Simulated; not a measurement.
# PbO2 monolayer (1T): phonons and vibrational spectra, part 2 of 2

Aim: the phonons of PbO2 monolayer (1T) at a cell relaxed beforehand at this level. After the zone centre comes a 6×6×1 q mesh on a 12×12×1 k mesh.

DFT PBE, scalar-relativistic, plane waves, PAW.

So far. Step 2 (Linear response at the zone centre): Before it was imposed, the acoustic sum rule was missed by 1.2e-4 eV/Å² and the charge sum rule by 0.0029 e. Small misses are needed for a sound result but don't prove that mesh and cutoff are converged. The lowest optical mode is real, 305 cm⁻¹.

## Step 3: Response at finite wavevector

Stability and thermal properties need the whole zone. Linear response on a 6×6×1 q mesh gives force constants as far as a supercell of that size would, and the tensors from the zone-centre run are typed in so that the long-range dipole term is interpolated apart.

The input, input.yaml:

```yaml
crystal:
  lattice:
    - [3.4140422025, 0.0, 0.0]
    - [-1.7070211013, 2.956647277, 0.0]
    - [0.0, 0.0, 28.308]
  atoms:
    - { symbol: Pb, position: [0.0, 0.0, 0.3532570298] }
    - { symbol: O, position: [0.3333333333, 0.6666666667, 0.3907564203] }
    - { symbol: O, position: [0.6666666667, 0.3333333333, 0.3157576393] }
  periodic: [true, true, false]
kpoints:
  mp_grid: { grid: [12, 12, 1] }
hamiltonian:
  xc: pbe
scf:
  occupations: { method: fixed }
output:
  eigenvalues: true
phonons:
  method: dfpt
  qmesh: [6, 6, 1]
  temperatures: { t_max: 1000, t_step: 50 }
  qpath:
    path:
      - [0.0, 0.0, 0.0]
      - [0.5, 0.0, 0.0]
      - [0.33333333, 0.33333333, 0.0]
      - [0.0, 0.0, 0.0]
    npoints: 10
  isolated: true
  non_analytic_term:
    high_frequency_dielectric_tensor: [[1.9323, 0.0, 0.0], [0.0, 1.9323, 0.0], [0.0, 0.0, 1.1122]]
    born_effective_charges:
      - { species: Pb, tensor: [[4.8909, 0.0, 0.0], [0.0, 4.8909, 0.0], [0.0, 0.0, 0.5718]] }
      - { species: O, tensor: [[-2.4455, 0.0, 0.0], [0.0, -2.4455, 0.0], [0.0, 0.0, -0.2859]] }
      - { species: O, tensor: [[-2.4455, 0.0, 0.0], [0.0, -2.4455, 0.0], [0.0, 0.0, -0.2859]] }
    source: "zone-centre run at this cell"
```

On the command line:

```
$ dft run input.yaml --threads 4 --pin off --max-ram 14336MiB --backend cpu --events-out ev --progress --plain --runs-dir out
```

Numbers of over 12 decimals in the logs are rounded to 6 here.

Output:

```text
Warning: phonons: the dynamical matrix that this run interpolates holds no multipole term above the dipole-dipole one, and a site of this crystal is no centre of inversion, so its interpolated transverse optical and acoustic branches and sound speeds can stay off near Gamma, and the density of states and the thermodynamics with them. What a run solves at a wave vector of phonons.qpoints, Gamma apart, where the deck admits one, is free of this, and under fd what a larger phonons.supercell samples
[...]
Crystal: 3 atoms, lattice volume = 285.744 Å³
Basis set: ecut = 420 eV, 5579 PW (Γ), exchange–correlation on 48×48×384 points (8 copies of the dense FFT grid, shifted against one another)
Bands: 17, of which v1, the nominal top of the filled ones, is band 13 counted from 1 (12 counted from 0)
Symmetry: 12 space group operations
k-points: 19 of 144 (irreducible under 6 space group operations, time reversal used)
[...]
SCF iter   1: F=—  HF=-13038.435087 eV  |F-HF|=—  |Δ(HF+E_count)|=         —  Δρ=1.30e-3  dr2=4.03e-3  ethr=1.77e-3  ⟨swp⟩=7.3  Hψ=2127  notcnv=0  defer=37
[...]
SCF iter   9: F=-13038.436423 eV  HF=-13038.436423 eV  |F-HF|=2.91e-11  |Δ(HF+E_count)|=  3.27e-10  Δρ=2.32e-8  dr2=1.85e-12  ethr=1.00e-12  ⟨swp⟩=25.5  Hψ=3678  notcnv=0
SCF 1 converged in 9 iterations: F = -13038.436423 eV  dr2 = 1.85e-12
[...]
NSCF: frozen V_eff on 19 k-points
[...]
DFPT response loops at q = (0, 0, 0) (fractional): preconditioner auto → none (the input reference at scf.mixing.eps_inf says where Resta's filter doesn't serve); β = 0.50; Broyden in place of MSR1
[...]
SCF converged after 9 iterations
Free energy (F): -13038.436423 eV
[...]
Internal energy: -13038.436423 eV  (E = F + TS)
E sigma→0 (E₀):  -13038.436423 eV
Fermi energy:    -8.086350 eV
[...]
--- Band table (eV; the first three rows and the last of 19) ---
  k-point 0: bands = [... 9 lower, -9.2390, -8.6138, -8.4290, -8.4290, -6.8044, -2.9154, -0.3099, -0.1797]
  k-point 1: bands = [... 9 lower, -9.3399, -8.7321, -8.4192, -8.4132, -6.5607, -2.6834, -0.2385, -0.0567]
  k-point 2: bands = [... 9 lower, -9.6048, -8.9269, -8.3838, -8.3748, -6.0087, -2.1378, -0.1017, 0.3115]
  k-point 18: bands = [... 9 lower, -10.9927, -10.2837, -8.1704, -8.1704, -4.3202, 0.7587, 1.0960, 1.0960]
--- Phonons (Γ-DFPT): 6 representative perturbations + reference (Σ response iterations 26) ---
  ASR residual: 4.379e-5 → 0.000e0 eV/Å²; symmetrization residual: 5.714e-6 eV/Å²
[...]
ASR residual per site (eV/Å²): 3.49e-5 4.17e-5 4.38e-5
  Γ frequencies (cm⁻¹): 0.00 0.00 0.00 305.27 305.27 340.44 340.44 405.23 413.73
--- Phonons (arbitrary-q DFPT): 7 irreducible q on the 6×6×1 mesh ---
  q = [0.0000, 0.0000, 0.0000] (star 1, of the zone-centre solve; hermiticity 6.55e-7, symmetrization 7.16e-11, taken by the last average 1.09e-7): -0.00 0.00 0.00 305.27 305.27 340.44 340.44 405.23 413.73
  q = [0.0000, 0.1667, 0.0000] (star 6, 9 solved perturbations on 78 of 144 k-point pairs; hermiticity 5.32e-7, symmetrization 6.32e-11, taken by the last average 1.88e-7): 16.54 47.46 85.43 286.58 329.43 366.12 393.13 420.23 465.70
[...]
q = [0.1667, 0.1667, 0.0000] (star 6, 6 solved perturbations in 666 linear systems a pass and spin channel, the states on 144 of 144 k-point pairs; hermiticity 1.86e-6, symmetrization 1.14e-10, taken by the last average 5.61e-7): 35.25 90.87 128.16 295.96 335.60 351.68 394.23 436.92 471.29
[...]
sum rule: each row above includes the acoustic sum rule's correction from the zone centre's row sums; it moved no ω² by more than (0.86 cm⁻¹)²
  mesh force constants: q→R imaginary residual 1.20e-16; ASR residual 4.379e-5 → 0.000e0 eV/Å²; symmetrization residual 1.421e-14 eV/Å²
  interpolated dispersion: 31 rows × 9 modes
  density of states and harmonic sums: on the 24×24×1 q-mesh, interpolated from the force constants of a 6×6×1 supercell (with the dipole–dipole term of supplied tensors)
  largest difference from the sums on the solved wave vectors: F 2.85e-2 eV, S 3.53e-5 and C_V 6.70e-6 eV/K
  zero-point energy: 0.158428 eV/cell   skipped modes (ω ≤ 0): 3   left out of the sums: 5.79e-4 of the cell's modes: C_V's classical limit lies that fraction below 3 k_B per atom; for a crystal, a wire or a layer, F and S can be off by more, and a phonons.interpolated_qmesh denser along its periods is the remedy for the sampling
```

Run time: 6.6 min. Hardware: 4 threads of Intel Xeon Platinum 8375C at 2.90GHz (Ice Lake), shared host; peak memory 1.9 GiB.

Numbers from this step:

```
sum-rule residual before enforcement                       : 4.38e-5 eV/Å²
lowest frequency on the path                               : 0 cm⁻¹
highest frequency on the path or at a solved wavevector    : 475.5 cm⁻¹
mean frequency                                             : 283.8 cm⁻¹
lowest mode on the q mesh (acoustic modes at Γ apart)      : 16.54 cm⁻¹
zero-point energy per atom                                 : 52.81 meV
heat capacity at 300 K                                     : 20.79 J/(mol atoms K)
vibrational entropy at 300 K                               : 25.94 J/(mol atoms K)
edges of the widest gap between branches, on path and mesh : 177.8, 260.6 cm⁻¹
```

Frequencies (cm⁻¹) solved at each irreducible wavevector; negative means imaginary. Frequencies by wavevector, by row:

| q in reciprocal lattice units | star | mode 1 | mode 2 | mode 3 | mode 4 | mode 5 | mode 6 | mode 7 | mode 8 | mode 9 |
| --- | --- | --- | --- | --- | --- | --- | --- | --- | --- | --- |
| 0 0 0 | 1 | 0 | 0 | 0 | 305.3 | 305.3 | 340.4 | 340.4 | 405.2 | 413.7 |
| 0 0.1667 0 | 6 | 16.5 | 47.5 | 85.4 | 286.6 | 329.4 | 366.1 | 393.1 | 420.2 | 465.7 |
| 0 0.3333 0 | 6 | 43.5 | 85.9 | 152.4 | 268 | 327.4 | 374 | 394.3 | 430.3 | 475.4 |
| 0 -0.5 0 | 3 | 54.5 | 101.4 | 177.8 | 260.6 | 343.8 | 350.1 | 404.6 | 433.1 | 474.8 |
| 0.1667 0.1667 0 | 6 | 35.2 | 90.9 | 128.2 | 296 | 335.6 | 351.7 | 394.2 | 436.9 | 471.3 |
| 0.1667 0.3333 0 | 12 | 50.6 | 119.7 | 161.2 | 306.5 | 328.6 | 346.3 | 414.3 | 435.8 | 469.5 |
| 0.3333 0.3333 0 | 2 | 51.8 | 151.1 | 151.1 | 328.2 | 328.2 | 340 | 432.8 | 432.8 | 460.9 |

Interpolated from a 6×6×1 q mesh, with the LO-TO term (at Γ the limit along the path; where Γ stands inside the path, tables give the limit on arrival). Phonon branches along the path, in cm⁻¹:

| point | branch 1 | branch 2 | branch 3 | branch 4 | branch 5 | branch 6 | branch 7 | branch 8 | branch 9 |
| --- | --- | --- | --- | --- | --- | --- | --- | --- | --- |
| Γ | 0 | 0 | 0 | 305 | 305 | 340 | 340 | 405 | 414 |
| M | 55 | 101 | 178 | 261 | 344 | 350 | 404 | 433 | 475 |
| K | 52 | 151 | 151 | 328 | 328 | 340 | 433 | 433 | 461 |
| Γ | 0 | 0 | 0 | 305 | 305 | 340 | 340 | 405 | 414 |

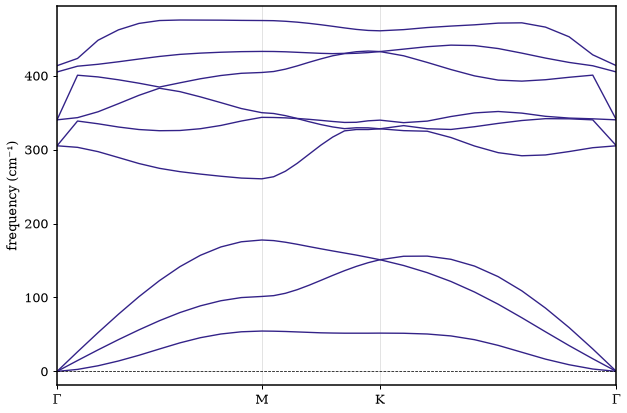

Phonon branches along the path.

The phonon density of states has structure finer than the step of the table below, so its rows give means over 25 cm⁻¹, whole bins alone (the curve runs from 2.5 to 478 cm⁻¹). Peaks (cm⁻¹: height): 52.5: 0.0786, 157.5: 0.0329, 292.5: 0.0274, 327.5: 0.110, 392.5: 0.0451, 432.5: 0.0965, 472.5: 0.104.

Tetrahedra on a 24×24×1 mesh, mean over bins of 5 cm-1. Interpolated from a 6×6×1 q mesh. Phonon density of states against wavenumber; means over each step:

```
wavenumber (cm⁻¹)  phonon density of states (1/cm⁻¹/cell)
               25                                  0.0129
               50                                  0.0326
               75                                 0.00953
              100                                  0.0183
              125                                  0.0149
              150                                  0.0190
              175                                 0.00969
              200                                       0
              225                                       0
              250                                  7.6e-4
              275                                  0.0156
              300                                  0.0167
              325                                  0.0438
              350                                  0.0334
              375                                  0.0107
              400                                  0.0301
              425                                  0.0433
              450                                  0.0105
```

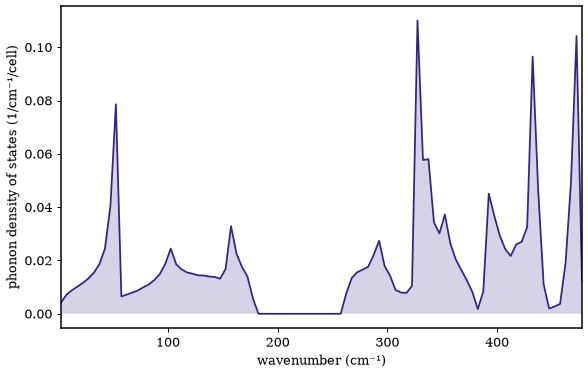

Phonon density of states, plotted against wavenumber.

The partial phonon density of states has structure finer than the step of the table below, so its rows give means over 25 cm⁻¹, whole bins alone (the curve runs from -10 to 511 cm⁻¹). Peaks (cm⁻¹: height): O 288.1: 0.0226, 327.4: 0.0697, 392.9: 0.0345, 432.2: 0.0711, 471.5: 0.0524; Pb 52.2: 0.0509, 98.1: 0.0186, 157.1: 0.0224.

Phonopy on the run's constants, 19x19x1 mesh, Gaussian sigma 3.7 cm-1. Interpolated from a 6×6×1 q mesh. The partial phonon density of states by wavenumber; means over each step; values in 1/cm⁻¹/cell:

```
wavenumber (cm⁻¹)        O       Pb
               25  0.00147   0.0114
               50  0.00201   0.0303
               75   9.1e-4  0.00858
              100  0.00117   0.0168
              125  0.00104   0.0145
              150  0.00189   0.0162
              175  0.00134  0.00902
              200   9.2e-7   5.7e-6
              225        0        0
              250   9.9e-4   1.2e-5
              275   0.0151   6.6e-4
              300   0.0152  0.00107
              325   0.0406  0.00280
              350   0.0321  0.00215
              375   0.0123   6.1e-4
              400   0.0281   8.6e-4
              425   0.0410   8.1e-4
              450   0.0123   3.2e-4
              475   0.0313   9.5e-4
```

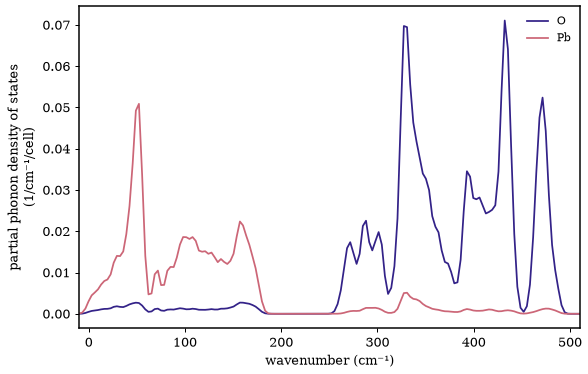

Partial phonon density of states against wavenumber.

Harmonic thermodynamic functions per atom, from the density of states. Interpolated from a 6×6×1 q mesh. Thermodynamic functions, by row:

```
T (K)  F_vib (meV/atom)  S (J/mol-atom/K)  C_V (J/mol-atom/K)
    0             52.81                 0                   0
  100             48.43             9.009               9.419
  200             34.27             18.19                17.2
  300             11.25             25.94               20.79
  400            -18.98             32.18               22.43
  500            -55.06             37.28               23.27
  600            -95.98             41.57               23.76
  700              -141             45.26               24.06
  800            -189.6             48.48               24.26
  900            -241.4             51.35               24.39
 1000              -296             53.92                24.5
```

Symmetry leaves 7 wavevectors to solve. The lowest mode among them, the acoustic zeros apart, lies at q = (0, 0.167, 0) and is real, 16.5 cm⁻¹.

## Step 4: Isotope substitution, element O, natural mass 15.999 amu

An isotope changes the mass and not the force constants, so no new electronic calculation is needed; the shifts show which modes move this element.

The same force constants with the mass of O changed from 15.999 to 17.999 u (phonopy, no LO-TO term). Both lists are sorted by frequency; levels can cross, so a row need not hold one and the same mode. Modes under 3 cm⁻¹ are left out. Isotope shifts, by row:

```
         q  rank  natural mass (cm⁻¹)  changed mass (cm⁻¹)
     0 0 0     4                305.3                290.2
     0 0 0     5                305.3                290.2
     0 0 0     6                340.4                  321
     0 0 0     7                340.4                  321
     0 0 0     8                405.2                382.1
     0 0 0     9                413.7                393.3
0 0.1667 0     1                16.54                16.41
0 0.1667 0     2                47.46                47.11
0 0.1667 0     3                85.43                84.75
0 0.1667 0     4                286.6                271.7
0 0.1667 0     5                329.4                312.4
0 0.1667 0     6                366.1                345.8
0 0.1667 0     7                393.1                371.4
0 0.1667 0     8                420.2                397.1
0 0.1667 0     9                465.7                441.7
0 0.3333 0     1                43.45                43.24
0 0.3333 0     2                85.89                85.51
0 0.3333 0     3                152.4                151.2
0 0.3333 0     4                  268                253.3
0 0.3333 0     5                327.4                310.7
0 0.3333 0     6                  374                353.9
0 0.3333 0     7                394.3                372.6
0 0.3333 0     8                430.3                405.7
0 0.3333 0     9                475.4                449.3
  0 -0.5 0     1                54.55                54.42
  0 -0.5 0     2                101.4                101.2
  0 -0.5 0     3                177.8                176.3
  0 -0.5 0     4                260.6                245.7
  0 -0.5 0     5                343.8                327.6
  0 -0.5 0     6                350.1                330.1
  0 -0.5 0     7                404.6                382.2
  0 -0.5 0     8                433.1                408.5
  0 -0.5 0     9                474.8                447.7
```

A mode of this element alone would shift by -5.72 %. The highest zone-centre frequency without the field goes from 413.7 to 393.3 cm⁻¹ (-4.9 %). The product of the frequency ratios over all optical modes at Γ is 0.720; the product rule, (m/m′)^(3k/2) (M′/M)^(3/2) with k = 2 such atoms and M the mass of the cell, gives 0.720.

## Step 5: Isotope substitution, element Pb, natural mass 207.2 amu

The same for Pb, from 207.20 to 203.97 u.

A mode of this element alone would shift by +0.79 %. The highest zone-centre frequency without the field goes from 413.7 to 414.2 cm⁻¹ (+0.1 %). The product of the frequency ratios over all optical modes at Γ is 1.003; the product rule, (m/m′)^(3k/2) (M′/M)^(3/2) with k = 1 such atoms and M the mass of the cell, gives 1.003.

## Step 6: Summary of results

| Item | Value |
| --- | --- |
| space group (within 0.01 Å) | P-3m1 |
| area per atom | 3.37 Å² |
| gap on the k-mesh | 1.28 eV |
| highest optical mode at the zone centre (no LO-TO term) | 414 cm⁻¹ |
| lowest optical zone-centre mode | 305 cm⁻¹ |
| largest Born charge (third of the trace) | 3.45 e |
| lowest mode on the q mesh (acoustic modes at Γ apart) | 16.5 cm⁻¹ |
| highest frequency on the path or at a solved wavevector | 476 cm⁻¹ |
| zero-point energy per atom | 52.8 meV |
| heat capacity at 300 K | 20.8 J/(mol atoms K) |
| vibrational entropy at 300 K | 25.9 J/(mol atoms K) |
| imaginary modes on the 6×6×1 q mesh | none |

What this shows: The structure is a minimum as far as tested: no mode is imaginary at the 7 irreducible wavevectors of the 6×6×1 mesh, and the softest away from the acoustic zeros lies at 17 cm⁻¹. Without the field, the optical modes at Γ span 305 to 414 cm⁻¹. The highest mode in this list at Γ, 413.7 cm⁻¹, is mostly motion of O (87 % of the kinetic energy). The strongest infrared line is at 305 cm⁻¹. Averaged over orientations, the strongest Raman line at 532 nm and 300 K is at 405 cm⁻¹. The tensors are the static, non-resonant ones, while 532 nm light (2.33 eV) lies above the computed gap. On the path and the mesh, the widest gap between branches runs from 178 to 261 cm⁻¹. In a sheet or slab the interpolated bending branch near Γ is rough, since the rotational sum rule isn't imposed. Dielectric tensors refer to the cell with its vacuum. Spin-orbit coupling is left out, which can matter for the heavy elements here. The starting cell was built on a prototype and not taken from a measurement. These are harmonic frequencies at zero temperature: anharmonic shifts, linewidths and thermal expansion are left out.

[Logs are printed without paths, hosts, clocks, repeated set-up lines and the standing remarks that a program may print on its own settings, such as how far it seeks lower states.]

[Hosts, paths, dates, database ids (printed as entryN), source tags and the programs' standing remarks are cut or masked in the printed files.]
